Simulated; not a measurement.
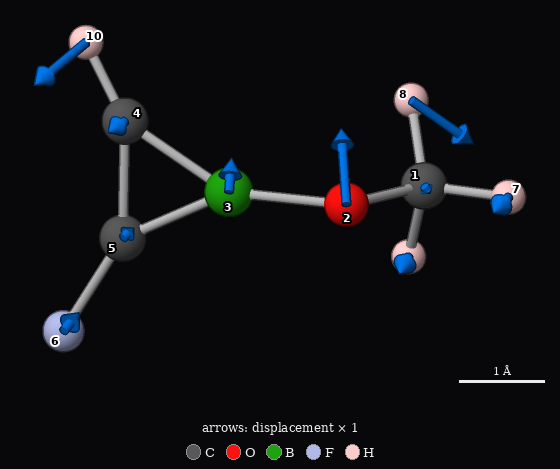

This is a relaxation of C3H4BFO (coarse preliminary run). The starting structure is drawn; blue arrows show the displacements, at their true length. The two geometries are superimposed by the best rigid fit.

Style: ball-and-stick. Shown at a tilt.

The start comes from a force field.

Method: RKS PBE-D4/def2-SVP. (force threshold 0.03 eV/Å; at most 200 steps)

**Describe the change and its energy.**

The O atom moves most after the best rigid fit: 1.06 Å. By element the largest moves are O 1.06 Å, H 1.04 Å, B 0.46 Å, F 0.39 Å, C 0.34 Å. Near-neighbour distances that change, for instance: B–O 1.489 → 1.347 Å, C–H 1.188 → 1.111 Å, C–C 1.428 → 1.357 Å, C–H 1.038 → 1.100 Å. Bond angles that change, for instance: C–C–F 149.7° → 137.5°, C–O–B 109.7° → 121.3°, B–C–F 148.1° → 158.6°. Among other motions, torsion angles change about B–O by about 90°, C–O by about 55°. The energy falls by 1.200 eV in 12 geometry steps. The largest force component goes from 3.6 to 0.022 eV/Å. Cost: 16 s on 4 threads of Arm Neoverse V1, with other jobs on the host.
